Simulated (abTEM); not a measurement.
# High-resolution microscope picture of NiSi₂ along [110]

NiSi₂ (space group Fm3̄m, No. 225), a = 5.462 Å. Simulated picture (abTEM, multislice) for a parallel beam of 100 keV electrons through 23 Å of crystal, with a spherical aberration of −8.0 µm and a 35 mrad aperture. Underfocus counts as positive. On the right, the intensity at the marked columns in five pictures at separate settings of the focus.

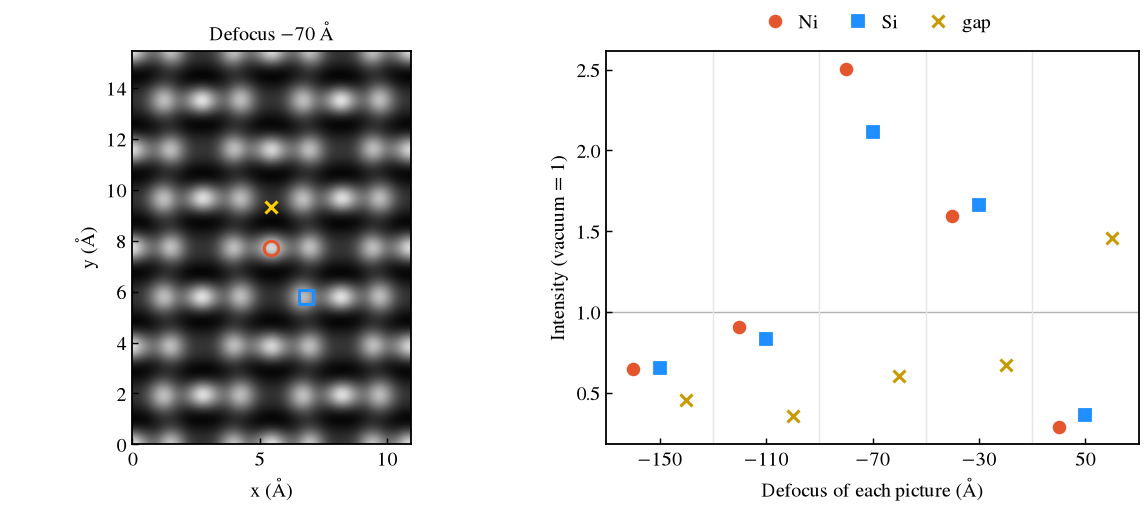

The Ni column is dark at a defocus of 50 Å (0.29 of the vacuum level) and bright at −70 Å (2.50). Whether atoms look dark or bright is a matter of focus, which is why such pictures are read beside a simulation. In the picture shown, the darkest of these places is the gap between the columns (0.60) and the brightest the Ni column (2.50).

Cost of the run (abTEM, HRTEM image, Si2Ni): 5.9 s of wall time on 1 thread of Arm Neoverse V1, shared host.
